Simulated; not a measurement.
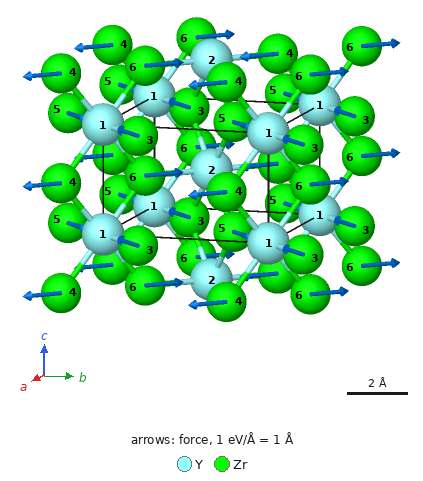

Starting geometry of solid YZr$_{2}$ (built on the rutile_136 type) (coarse preliminary run) with the computed forces as blue arrows. Style: ball-and-stick. Shown: the cell of the calculation, slightly off an axis.

Case: rutile type (P4_2/mnm, No. 136).

Level of theory: DFT PBE, scalar-relativistic, plane waves, PAW. Settings: plane-wave cutoff 420 eV; k-point mesh 4 × 4 × 6; occupations gaussian; smearing width 0.1 eV; no spin polarisation; cell and atoms relaxed; force threshold 0.04 eV/Å; at most 70 steps.

Q: Is this structure relaxed? If not, where do the atoms go?

A: It isn't relaxed: the largest force vector, on Zr atoms, is 1.46 eV/Å. The atoms end up moving mostly along the starting forces (cosine between the two patterns 1.00). After 12 accepted moves (15 points after the start) the energy has fallen by 6.803 eV per cell of the calculation. The largest force component goes from 1 to 0.0027 eV/Å. The pressure goes from 26.41 to 0.00 GPa. The line search rejected the trial step at point 10 of the run, counted from 0. At 2 points the geometry stayed and the basis and grid were re-selected for the new cell (energy shift of 0.246 eV per cell of the calculation at most each time). The largest moves relative to the cell, 0.47 Å, are those of Zr3, Zr4, Zr5 and Zr6. Zr3 goes along [−1 −1 0]. Y stays in place. The drawn cell changes as follows: a = b 5.803 → 7.743 Å (+33.4 %), c 3.738 → 3.046 Å (−18.5 %); the volume changes by +45.1 %. Some distances before and after: Zr3–Zr5 3.184 → 5.196 Å, Zr3–Zr3 3.738 → 3.046 Å, Y1–Y1 3.738 → 3.046 Å, Y1–Zr4 2.455 → 3.012 Å. Bond angles that change, for instance: Y2–Zr3–Y2 99.1° → 60.8°, Zr4–Y1–Zr6 80.9° → 119.2°, Zr4–Y1–Zr4 99.1° → 60.8°. The space group stays P4_2/mnm (No. 136). The run took 2.7 min on 1 thread of Arm Neoverse V1 (shared host), peak memory 0.5 GiB.
